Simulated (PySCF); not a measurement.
# piperidine (C5H11N): a tour of settings

Aim: see how piperidine (C5H11N) (`C1CCNCC1`) answers to the choice of functional, basis, grid and SCF options.

Programs: PySCF 2.14.0, with density-fitted response routines of our own. Each step states its level of theory. These are calculated values for one molecule, in the gas phase or a continuum, unless marked as measured. Atoms are numbered from 0 throughout.

## Step 1: The molecule as given

17 atoms, charge 0, multiplicity 1; geometry from: GFN2-xTB.

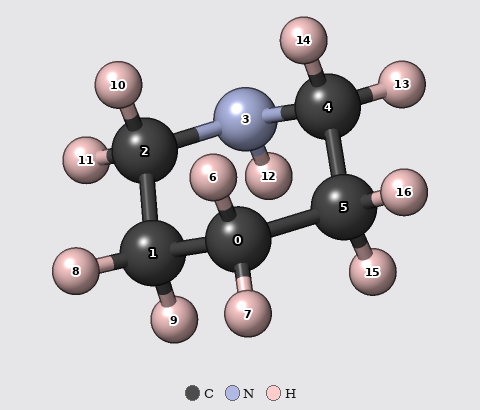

As it starts; carbon dark grey, nitrogen light blue, hydrogen pink, atoms numbered.

## Step 2: Nuclear shieldings: PBE0/pcSseg-1

Job settings and geometry (Å):

```
{"job": {"kind": "nmr", "xc": "PBE0", "basis": "pcSseg-1"}, "charge": 0, "multiplicity": 1}
C      1.057832    -0.717110     0.418517
C     -0.081596    -1.346840    -0.381124
C     -1.380507    -0.573246    -0.124004
N     -1.266887     0.842397    -0.423957
C     -0.182697     1.453982     0.322626
C      1.169212     0.769886     0.085563
H      0.854364    -0.832154     1.486185
H      1.999586    -1.224998     0.198107
H     -0.209610    -2.393961    -0.101626
H      0.156731    -1.308808    -1.447986
H     -1.653885    -0.661093     0.932342
H     -2.196788    -0.985101    -0.722796
H     -1.092477     0.958779    -1.419164
H     -0.131477     2.510347     0.046835
H     -0.442472     1.390126     1.384104
H      1.455323     0.888836    -0.963448
H      1.938349     1.240988     0.699916
```

Method: GIAO PBE0/pcSseg-1 NMR shielding, non-relativistic, gas phase.

Started as:

```sh
> OMP_NUM_THREADS=1 python probes_run.py task.json out
```

This one command runs all jobs of the session in turn.

Standard output:

```text
coarse grid: 13312 points
cycle   1  E = -251.4877951757  dE =  6.418e-01  |g| = 3.953e-01  |ddm| = 3.493e+00
cycle   2  E = -251.4801596063  dE =  7.636e-03  |g| = 4.515e-01  |ddm| = 8.348e-01
cycle   3  E = -251.5299155327  dE = -4.976e-02  |g| = 5.252e-02  |ddm| = 4.537e-01
cycle   4  E = -251.5304332473  dE = -5.177e-04  |g| = 1.163e-02  |ddm| = 5.212e-02
cycle   5  E = -251.5304513146  dE = -1.807e-05  |g| = 7.583e-03  |ddm| = 1.700e-02
cycle   6  E = -251.5304636992  dE = -1.238e-05  |g| = 6.044e-04  |ddm| = 6.463e-03
cycle   7  E = -251.5304637732  dE = -7.401e-08  |g| = 2.252e-04  |ddm| = 6.348e-04
final grid: 126128 points
cycle   8  E = -251.5670863994  dE = -5.267e-05  |g| = 8.460e-03  |ddm| = 3.465e-02
cycle   9  E = -251.5670781703  dE =  8.229e-06  |g| = 1.037e-02  |ddm| = 1.686e-02
cycle  10  E = -251.5671046705  dE = -2.650e-05  |g| = 5.927e-04  |ddm| = 9.229e-03
cycle  11  E = -251.5671047406  dE = -7.004e-08  |g| = 1.446e-04  |ddm| = 6.931e-04
cycle  12  E = -251.5671047435  dE = -2.968e-09  |g| = 8.397e-05  |ddm| = 1.726e-04
cycle  13  E = -251.5671047450  dE = -1.428e-09  |g| = 4.008e-06  |ddm| = 6.781e-05
cycle  14  E = -251.5671047450  dE = -3.524e-12  |g| = 2.203e-06  |ddm| = 6.193e-06
converged SCF energy = -251.5671047450

GIAO shielding tensors (ppm)
atom      isotropic    diamagn.    paramagn.     s11        s22        s33       span
  0 C      157.473     246.870     -89.396    152.628    156.833    162.958     10.330
  1 C      153.727     248.453     -94.726    140.358    155.301    165.521     25.162
  2 C      134.830     244.530    -109.701    120.739    130.660    153.090     32.351
  3 N      206.908     319.947    -113.039    181.813    183.252    255.659     73.846
  4 C      134.823     244.533    -109.710    120.726    130.660    153.081     32.355
  5 C      153.732     248.448     -94.716    140.384    155.299    165.513     25.128
  6 H       30.263      30.960      -0.697     27.090     28.256     35.444      8.355
  7 H       29.819      30.037      -0.218     25.153     27.604     36.701     11.548
  8 H       30.230      30.213       0.017     26.301     27.738     36.651     10.350
  9 H       30.617      31.342      -0.725     27.442     28.648     35.760      8.318
 10 H       29.116      29.926      -0.810     24.760     28.266     34.321      9.561
 11 H       28.576      29.100      -0.524     23.545     27.503     34.680     11.135
 12 H       31.768      33.204      -1.437     25.125     30.535     39.644     14.519
 13 H       28.575      29.099      -0.524     23.543     27.502     34.679     11.136
 14 H       29.115      29.925      -0.811     24.756     28.267     34.321      9.564
 15 H       30.617      31.340      -0.723     27.440     28.649     35.761      8.321
 16 H       30.231      30.211       0.019     26.301     27.739     36.652     10.351
```

Run time: 25 s. Hardware: 1 thread of Intel Xeon Platinum 8375C at 2.90GHz, shared host; peak memory 0.73 GiB.

Shifts follow as δ = σ(reference) − σ, with reference shieldings (ppm) from runs at the same level and on the same kind of geometry: 1H TMS 31.72, 13C TMS 186.9, 15N NH3 267.7. The references are single molecules in the gas phase, so shifts against H2O, NH3, PH3, H3PO4 or CFCl3 are not on the usual liquid scales and can be off by tens of ppm. Atoms listed in one row are averaged.

| atoms | environment | σ (ppm) | δ (ppm) | δ scaled to CDCl3 |
| --- | --- | --- | --- | --- |
| C2, C4 | sp3 CH2 bonded to N | 134.8 | 52.1 | 48.9 |
| C1, C5 | sp3 CH2 in a ring | 153.7 | 33.2 | 30.5 |
| C0 | sp3 CH2 in a ring | 157.5 | 29.5 | 26.8 |
| H10, H11, H13, H14 | hydrogen on an sp3 CH2 bonded to N | 28.85 | 2.87 | 2.81 |
| H6, H7 | hydrogen on an sp3 CH2 in a ring | 30.04 | 1.68 | 1.69 |
| H8, H9, H15, H16 | hydrogen on an sp3 CH2 in a ring | 30.42 | 1.29 | 1.32 |
| H12 | hydrogen on an amine nitrogen | 31.77 | -0.05 | – |
| N3 | amine nitrogen | 206.9 | 60.8 | – |

The scaled column applies a straight-line fit of computed shieldings to shifts measured in CDCl3 (root-mean-square error 0.16 ppm for H, 1.9 ppm for C).

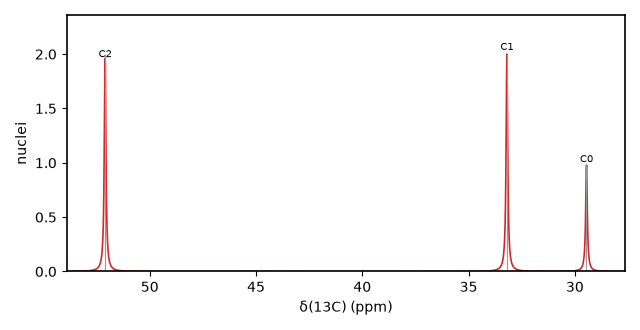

13C lines at the computed shifts, without couplings. Lines are broadened to a width of 0.09 ppm (Lorentzian).

The run also stored atomic charges by several schemes (e):

| atoms | Mulliken | IAO | Hirshfeld | ESP fit |
| --- | --- | --- | --- | --- |
| C0 | -0.23 | -0.26 | -0.07 | 0.05 |
| C1, C5 | -0.24 | -0.28 | -0.08 | -0.12 |
| C2, C4 | -0.05 | -0.15 | -0.03 | 0.03 |
| N3 | -0.47 | -0.42 | -0.18 | -0.77 |

IAO charges:

C0 -0.26; C1 -0.28; C2 -0.15; N3 -0.42; C4 -0.15; C5 -0.28; H6 0.12; H7 0.13; H8 0.13; H9 0.12; H10 0.13; H11 0.14; H12 0.23; H13 0.14; H14 0.13; H15 0.12; H16 0.13

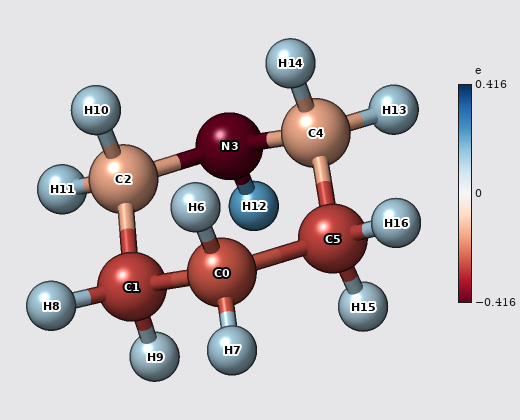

IAO charges, as colours on the atoms.

Mayer bond orders: C0–C1 1.03, C1–C2 1.02, C2–N3 1.01, N3–C4 1.01, C4–C5 1.02, C5–C0 1.03.

Ring of atoms C0, C1, C2, N3, C4, C5: NICS(0) -0.7, NICS(1) -1.6, NICS(1)zz 3.4 ppm (means of both faces). The ring holds saturated atoms, so no π current runs round it: these values come from its σ bonds, any local π bonds and neighbouring rings, and say nothing of aromaticity.

Orbitals, density, ELF and potential are computed afterwards from the orbital file.

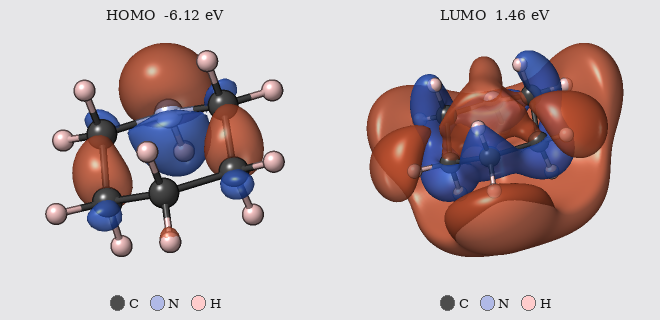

PBE0/pcSseg-1 orbitals near the gap, drawn at the value that encloses 70 % of each; the two colours are the two signs.

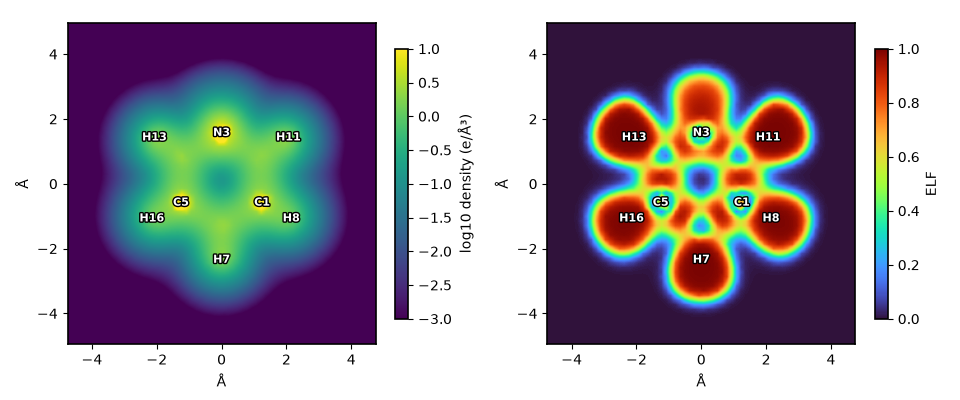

Density (left) and ELF (right) in a plane through or near 8 of the atoms.

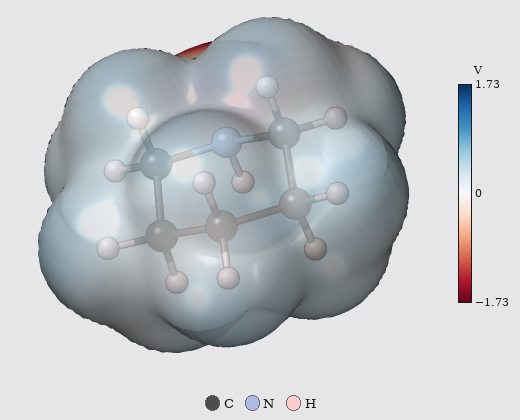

Electrostatic potential on the surface of density 0.002 e/bohr³; red is low, blue high. It runs from -1.73 V near N3 to 1.12 V near H12.

## Step 3: TDDFT and polarisability: PBE0/def2-SVPD

Settings changed since step 2:

```diff
@@ -1,2 +1,2 @@
-{"job": {"kind": "nmr", "xc": "PBE0", "basis": "pcSseg-1"}, "charge": 0, "multiplicity": 1}
+{"job": {"kind": "uv", "xc": "PBE0", "basis": "def2-SVPD", "nstates": 6, "ntriplets": 2}, "charge": 0, "multiplicity": 1}
 C      1.057832    -0.717110     0.418517
```

Level: TDDFT PBE0/def2-SVPD, vertical, gas phase, core orbitals frozen in the response.

Standard output:

```text
coarse grid: 13312 points
cycle   1  E = -251.3615217292  dE =  5.818e-01  |g| = 3.778e-01  |ddm| = 5.682e+00
cycle   2  E = -251.3514984920  dE =  1.002e-02  |g| = 4.476e-01  |ddm| = 2.796e+00
cycle   3  E = -251.4017444279  dE = -5.025e-02  |g| = 5.292e-02  |ddm| = 1.323e+00
cycle   4  E = -251.4023059234  dE = -5.615e-04  |g| = 1.482e-02  |ddm| = 1.549e-01
cycle   5  E = -251.4023426648  dE = -3.674e-05  |g| = 8.122e-03  |ddm| = 4.928e-02
cycle   6  E = -251.4023575704  dE = -1.491e-05  |g| = 7.017e-04  |ddm| = 3.046e-02
cycle   7  E = -251.4023576776  dE = -1.073e-07  |g| = 2.433e-04  |ddm| = 1.713e-03
final grid: 126128 points
cycle   8  E = -251.4380728408  dE = -6.323e-05  |g| = 8.181e-03  |ddm| = 1.472e-01
cycle   9  E = -251.4380644726  dE =  8.368e-06  |g| = 1.011e-02  |ddm| = 4.081e-02
cycle  10  E = -251.4380902861  dE = -2.581e-05  |g| = 7.419e-04  |ddm| = 2.025e-02
cycle  11  E = -251.4380904052  dE = -1.192e-07  |g| = 2.026e-04  |ddm| = 2.513e-03
cycle  12  E = -251.4380904122  dE = -6.977e-09  |g| = 1.018e-04  |ddm| = 8.110e-04
cycle  13  E = -251.4380904145  dE = -2.257e-09  |g| = 3.191e-06  |ddm| = 3.985e-04
cycle  14  E = -251.4380904145  dE = -2.160e-12  |g| = 1.851e-06  |ddm| = 1.303e-05
converged SCF energy = -251.4380904145

Static polarisability (au): isotropic 66.024, principal 60.190 67.532 70.348

Singlet excitations
state   eV       nm        f      main configurations
  1   5.7814    214.5   0.00721   H->L 0.90
  2   6.3149    196.3   0.01982   H->L+1 0.94
  3   6.5439    189.5   0.02904   H->L+2 0.98
  4   6.6859    185.4   0.00040   H->L+3 0.92
  5   7.3705    168.2   0.00060   H->L+5 0.93
  6   7.4346    166.8   0.00380   H->L+4 0.98

Triplet excitations (Tamm-Dancoff, eV): 5.5990 6.2037
```

It took 30 s on 1 thread of Intel Xeon Platinum 8375C at 2.90GHz, shared host; peak memory 0.85 GiB.

The orbitals next to the gap, with their largest atomic shares:

| orbital | eV | atoms |
| --- | --- | --- |
| HOMO−3 | -9.72 | C0 27 %, H7 15 %, N3 12 % |
| HOMO−2 | -9.14 | C0 17 %, C5 13 %, C1 13 % |
| HOMO−1 | -8.81 | C0 18 %, C1 16 %, C5 16 % |
| HOMO | -6.18 | N3 54 %, C4 8 %, C2 8 % |
| LUMO | 0.79 | C5 10 %, C1 10 %, H12 8 % |
| LUMO+1 | 1.28 | H6 16 %, H12 12 %, H10 11 % |
| LUMO+2 | 1.42 | H16 10 %, H8 10 %, C1 10 % |

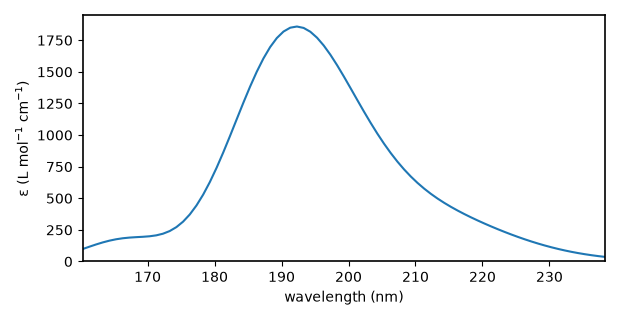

Absorption spectrum: each of the 6 states is a Gaussian band of 0.4 eV half-width at 1/e. Beyond the last state computed it falls off for lack of states.

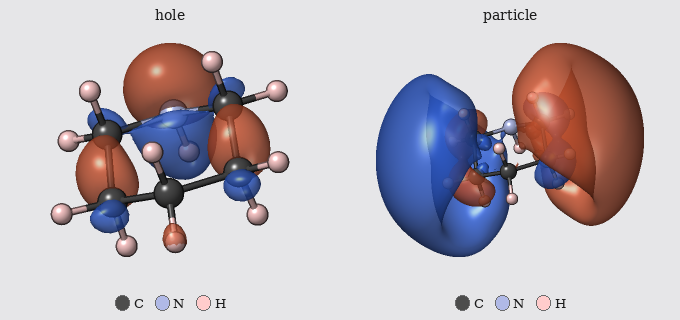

Leading natural transition orbitals of singlet state 3: the electron leaves the hole (left) for the particle orbital (right).

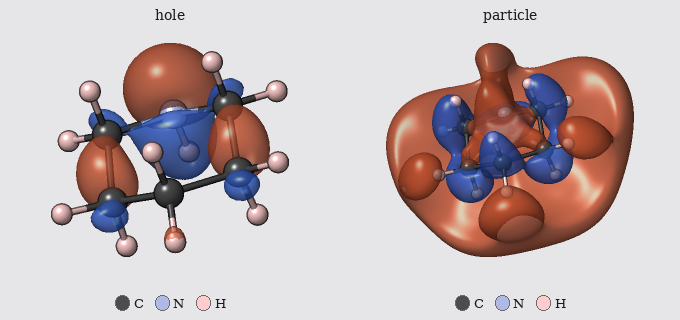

Leading natural transition orbitals of singlet state 1: the electron leaves the hole (left) for the particle orbital (right).

Ground-state properties from the same run:

| property | computed |
| --- | --- |
| dipole moment (D) | 1.21 |
| polarisability (Å³) | 9.78 |
| HOMO–LUMO gap (eV) | 6.97 |
| −ε(HOMO) (eV) | 6.18 |

(Continued in part 2 of 3.)
